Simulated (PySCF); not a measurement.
## Geometry relaxation, with input and output: Si2PNH8

The run: geometry relaxation of Si2PNH8. Method and program: B3LYP-D3(BJ)/def2-SVP geometry optimisation from the GFN2-xTB point and Hessian, gas phase (PySCF 2.14.0).

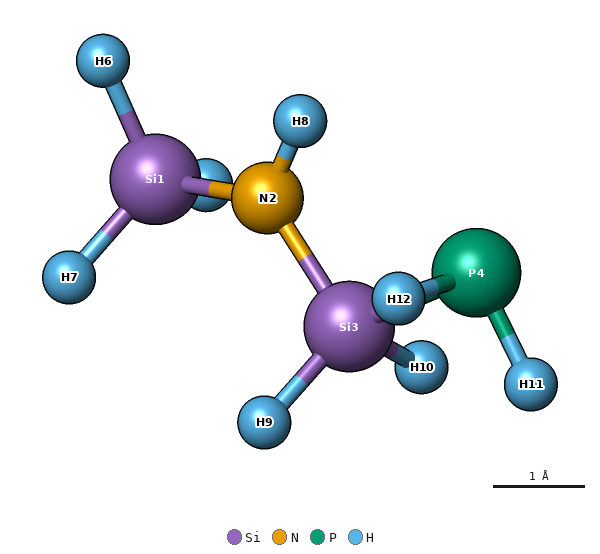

**Figure 1.** The starting structure (ball-and-stick view, seen at a tilt; atoms are numbered from 1 in the order of the input).

## Results in brief

```tsv
quantity	value
outcome	converged
total energy	−979.687774 hartree
hardware	1 CPU thread, shared host
wall time	2.2 min
peak memory	0.55 GiB
```

## Input file
```
{"job": {"xc": "B3LYP", "basis": "def2-SVP", "kind": "refine"}, "charge": 0, "multiplicity": 1}
Si    -2.215594     0.197295     0.262099
N     -0.531811     0.530165     0.010852
Si     0.745856    -0.604779    -0.223622
P      2.580799     0.647100    -0.512550
H     -2.821613    -0.355558    -0.952374
H     -2.817684     1.481896     0.613760
H     -2.299282    -0.779542     1.344496
H     -0.309491     1.486363    -0.216706
H      0.790095    -1.489862     0.945250
H      0.560969    -1.422501    -1.430715
H      3.421789    -0.432120    -0.695835
H      2.897165     0.740858     0.829319
```

The first line tells a small driver script what to run in PySCF; the rest is the geometry in Å.

Launched with:
```bash
OMP_NUM_THREADS=1 python <driver script> task.json out
```

## The program's output
```
step      E/eV     max force
  0    -26658.46797   1.2956
  1    -26658.58522   0.5952
  2    -26658.61870   0.3649
  3    -26658.62886   0.3837
  4    -26658.63564   0.3517
  5    -26658.63726   0.3623
  6    -26658.64348   0.2077
  7    -26658.64658   0.1918
  8    -26658.65016   0.3738
  9    -26658.65142   0.2104
 10    -26658.65469   0.2560
 11    -26658.65661   0.2559
 12    -26658.65757   0.1522
 13    -26658.65752   0.2051
 14    -26658.66047   0.0700
 15    -26658.66099   0.0453
 16    -26658.66156   0.0515
 17    -26658.66191   0.0709
 18    -26658.66183   0.0542
 19    -26658.66198   0.0648
 20    -26658.66207   0.0485
 21    -26658.66221   0.0131
```

## Trajectory as extended XYZ (Å, eV, eV/Å), 9 of the 22 frames kept, from step=0 to step=21
```
12
Properties=species:S:1:pos:R:3:forces:R:3 step=0 energy=-26658.46797
Si   -2.2156    0.1973    0.2621    0.6000   0.1730  -0.0980
N    -0.5318    0.5302    0.0109   -0.0870   0.0620   0.0780
Si    0.7459   -0.6048   -0.2236    0.0160   0.2050   0.1160
P     2.5808    0.6471   -0.5126   -0.3880   0.8640  -0.8840
H    -2.8216   -0.3556   -0.9524   -0.4530  -0.2190  -0.3610
H    -2.8177    1.4819    0.6138   -0.4510   0.3850   0.1580
H    -2.2993   -0.7795    1.3445   -0.2660  -0.4130   0.4260
H    -0.3095    1.4864   -0.2167    0.0890   0.3980  -0.1590
H     0.7901   -1.4899    0.9453    0.0790  -0.4140   0.3170
H     0.5610   -1.4225   -1.4307    0.0220  -0.3320  -0.3890
H     3.4218   -0.4321   -0.6958    0.6900  -0.8620  -0.2780
H     2.8972    0.7409    0.8293    0.1490   0.1530   1.0740
12
Properties=species:S:1:pos:R:3:forces:R:3 step=3 energy=-26658.62886
Si   -2.2201    0.2193    0.2985    0.0800   0.0010  -0.1570
N    -0.5499    0.5499   -0.1241   -0.1550  -0.2660   0.2290
Si    0.7686   -0.5867   -0.2766   -0.0230   0.0030  -0.0550
P     2.6794    0.6318   -0.4955    0.0350  -0.0260   0.1220
H    -3.0299   -0.2881   -0.8601    0.0340   0.0360   0.0900
H    -2.8644    1.4706    0.7929    0.0400   0.0100  -0.0010
H    -2.2482   -0.8253    1.3612    0.0270  -0.0090  -0.0020
H    -0.3574    1.4829   -0.4683    0.0170   0.1930  -0.1360
H     0.7580   -1.5077    0.8988   -0.0230   0.0220  -0.0210
H     0.6812   -1.4359   -1.5084    0.0210   0.0070   0.0300
H     3.5156   -0.5295   -0.5584   -0.0380   0.0510  -0.0010
H     2.8683    0.8180    0.9139   -0.0130  -0.0210  -0.0950
12
Properties=species:S:1:pos:R:3:forces:R:3 step=5 energy=-26658.63726
Si   -2.2212    0.2242    0.2961   -0.0970   0.0260   0.0720
N    -0.5577    0.5361   -0.1352    0.0900   0.2870  -0.2020
Si    0.7728   -0.5917   -0.2635   -0.0570   0.0090  -0.0100
P     2.6645    0.6577   -0.4536   -0.0100   0.0030  -0.0370
H    -3.0773   -0.2298   -0.8539    0.0720   0.0450   0.1020
H    -2.8273    1.4804    0.8500    0.0540  -0.1360  -0.0570
H    -2.2223   -0.8562    1.3292   -0.0210   0.0530  -0.0610
H    -0.3909    1.4442   -0.5854   -0.0450  -0.3270   0.1180
H     0.7335   -1.4908    0.9256   -0.0020  -0.0010  -0.0040
H     0.7296   -1.4651   -1.4824    0.0020   0.0490   0.0270
H     3.5120   -0.4826   -0.6037    0.0110  -0.0040   0.0050
H     2.8852    0.7731    0.9508    0.0030  -0.0020   0.0470
12
Properties=species:S:1:pos:R:3:forces:R:3 step=8 energy=-26658.65016
Si   -2.1922    0.2353    0.3512    0.0900   0.0250  -0.1370
N    -0.5730    0.5095   -0.2633   -0.1220   0.3030  -0.0870
Si    0.7679   -0.5987   -0.3502    0.0690  -0.0250  -0.0070
P     2.6628    0.6615   -0.3650    0.0640  -0.0160   0.1520
H    -3.1440   -0.2772   -0.6877    0.0290   0.0010   0.0490
H    -2.7496    1.5192    0.8643    0.0090   0.0190   0.0290
H    -2.1110   -0.7729    1.4462    0.0220   0.0150  -0.0210
H    -0.4406    1.3801   -0.7931   -0.0870  -0.3170   0.1780
H     0.6407   -1.5443    0.7953    0.0020  -0.0010  -0.0060
H     0.8144   -1.4024   -1.6102    0.0070  -0.0320  -0.0230
H     3.5506   -0.4573   -0.4769   -0.0650   0.0350   0.0070
H     2.7752    0.7465    1.0634   -0.0180  -0.0080  -0.1340
12
Properties=species:S:1:pos:R:3:forces:R:3 step=10 energy=-26658.65469
Si   -2.1804    0.2493    0.3598   -0.0630  -0.0610   0.0130
N    -0.5899    0.4780   -0.3294   -0.1380  -0.1340   0.1030
Si    0.7713   -0.6065   -0.3923    0.0920  -0.0950   0.0280
P     2.6530    0.6755   -0.3165    0.0070   0.0020   0.0280
H    -3.2082   -0.2767   -0.6055    0.1270   0.0730   0.0690
H    -2.6853    1.5519    0.8919    0.0230  -0.0310  -0.0420
H    -2.0529   -0.7361    1.4712    0.0010   0.0030  -0.0200
H    -0.4731    1.3267   -0.8714    0.0100   0.2050  -0.1530
H     0.6147   -1.5728    0.7331    0.0060   0.0170  -0.0130
H     0.8832   -1.3964   -1.6614   -0.0230   0.0370   0.0200
H     3.5466   -0.4362   -0.4159   -0.0150  -0.0040  -0.0010
H     2.7222    0.7425    1.1104   -0.0290  -0.0110  -0.0320
12
Properties=species:S:1:pos:R:3:forces:R:3 step=13 energy=-26658.65752
Si   -2.1587    0.2545    0.3812   -0.1470  -0.1430   0.0050
N    -0.6001    0.4706   -0.3684    0.0200   0.0660  -0.1090
Si    0.7723   -0.6012   -0.4181    0.0820  -0.1280  -0.0320
P     2.6538    0.6761   -0.2796   -0.0250  -0.0080  -0.0240
H    -3.2214   -0.2837   -0.5351    0.1080   0.0340   0.0350
H    -2.6488    1.5630    0.8906   -0.0190   0.0870   0.0450
H    -1.9935   -0.7112    1.5053    0.0070   0.0240  -0.0190
H    -0.5166    1.2924   -0.9677   -0.0120  -0.0340   0.0290
H     0.5837   -1.5918    0.6858    0.0310   0.0640  -0.0620
H     0.9187   -1.3570   -1.7093   -0.0430   0.0490   0.0930
H     3.5385   -0.4436   -0.3565    0.0100  -0.0120   0.0000
H     2.6733    0.7313    1.1459   -0.0120   0.0020   0.0410
12
Properties=species:S:1:pos:R:3:forces:R:3 step=16 energy=-26658.66156
Si   -2.1433    0.2585    0.3949    0.0150   0.0190  -0.0270
N    -0.6099    0.4501   -0.4201   -0.0120   0.0140  -0.0040
Si    0.7757   -0.6087   -0.4447   -0.0060   0.0010  -0.0120
P     2.6466    0.6757   -0.2708    0.0290  -0.0170   0.0390
H    -3.2368   -0.2292   -0.5023    0.0030  -0.0010   0.0070
H    -2.5860    1.5679    0.9603    0.0030  -0.0060   0.0050
H    -1.9514   -0.7339    1.4881    0.0010  -0.0010   0.0030
H    -0.5453    1.2534   -1.0455   -0.0080  -0.0270   0.0190
H     0.5880   -1.5869    0.6631    0.0040  -0.0020  -0.0020
H     0.9292   -1.3659   -1.7267   -0.0030  -0.0040   0.0070
H     3.5380   -0.4447   -0.2783   -0.0230   0.0250   0.0000
H     2.5965    0.7628    1.1562   -0.0020  -0.0010  -0.0340
12
Properties=species:S:1:pos:R:3:forces:R:3 step=18 energy=-26658.66183
Si   -2.1188    0.2710    0.4121    0.0090  -0.0040  -0.0050
N    -0.6240    0.4195   -0.4818   -0.0450   0.0080  -0.0030
Si    0.7793   -0.6164   -0.4852    0.0010  -0.0060   0.0220
P     2.6361    0.6819   -0.2361   -0.0050  -0.0220   0.0440
H    -3.2691   -0.1926   -0.4293    0.0440   0.0180   0.0260
H    -2.5069    1.5872    1.0064    0.0130  -0.0250  -0.0230
H    -1.8900   -0.7232    1.4983   -0.0090   0.0110  -0.0210
H    -0.5877    1.1930   -1.1457   -0.0020  -0.0160   0.0180
H     0.5795   -1.6109    0.6065    0.0030   0.0100  -0.0050
H     0.9655   -1.3557   -1.7725    0.0020   0.0090  -0.0030
H     3.5318   -0.4341   -0.1850   -0.0210   0.0210   0.0010
H     2.5055    0.7797    1.1862    0.0090  -0.0050  -0.0520
12
Properties=species:S:1:pos:R:3:forces:R:3 step=21 energy=-26658.66221
Si   -2.1230    0.2687    0.4095    0.0020   0.0060  -0.0080
N    -0.6221    0.4221   -0.4699   -0.0110  -0.0070  -0.0010
Si    0.7789   -0.6163   -0.4760    0.0020   0.0030   0.0050
P     2.6354    0.6827   -0.2413   -0.0090   0.0000   0.0000
H    -3.2616   -0.1945   -0.4434    0.0040   0.0040   0.0050
H    -2.5166    1.5845    0.9971    0.0020  -0.0060  -0.0030
H    -1.9067   -0.7270    1.4949    0.0010  -0.0020   0.0020
H    -0.5807    1.2002   -1.1271    0.0000   0.0020   0.0020
H     0.5829   -1.6074    0.6187    0.0010   0.0010   0.0000
H     0.9604   -1.3571   -1.7632    0.0020   0.0020   0.0010
H     3.5309   -0.4318   -0.2060    0.0030  -0.0020   0.0020
H     2.5233    0.7753    1.1806    0.0030  -0.0010  -0.0050
```

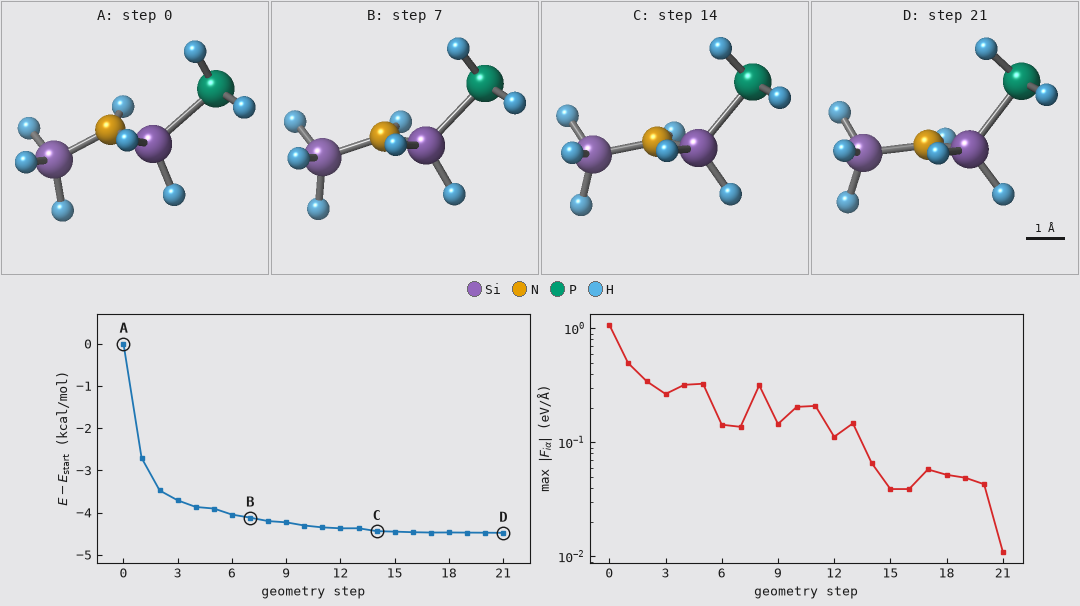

**Figure 2.** Frames of the relaxation (ball-and-stick view, seen at a tilt) above the curves, on which the letters mark them (steps are counted from 0).

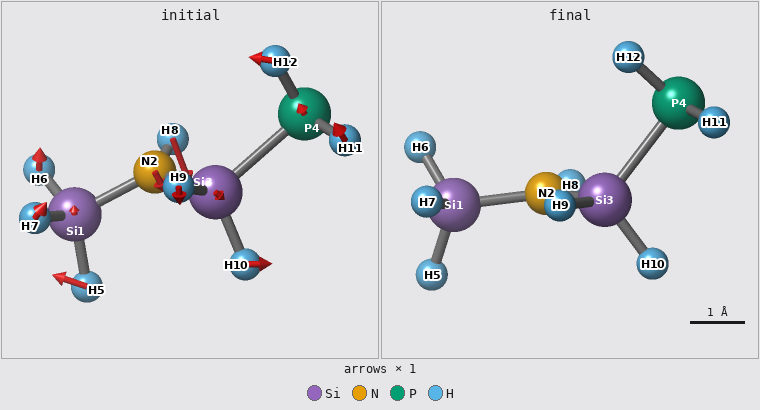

**Figure 3.** Before (left) and after (right) the relaxation, at one scale (ball-and-stick view, seen at a tilt). The red arrows give the displacements, at true length. H8 moves most after the best rigid fit: 1.01 Å. Largest moves by element: H 1.01 Å, N 0.50 Å, P 0.27 Å, Si 0.25 Å. Among the contacts that change: P4–H11 1.380 → 1.430 Å, Si3–P4 2.240 → 2.278 Å, Si1–H6 1.462 → 1.494 Å, Si1–H5 1.466 → 1.496 Å. Among the angles that change: N2–Si1–H6 105.4° → 110.3°, H5–Si1–H6 111.1° → 107.2°, N2–Si3–P4 104.9° → 108.4°. The energy falls by 4.48 kcal/mol in 21 geometry steps. The largest force component goes from 1.1 to 0.011 eV/Å. (Atoms are counted from 1 in the order of the input.)

Hardware used: one thread of Arm Neoverse V1. The machine was shared with other jobs.
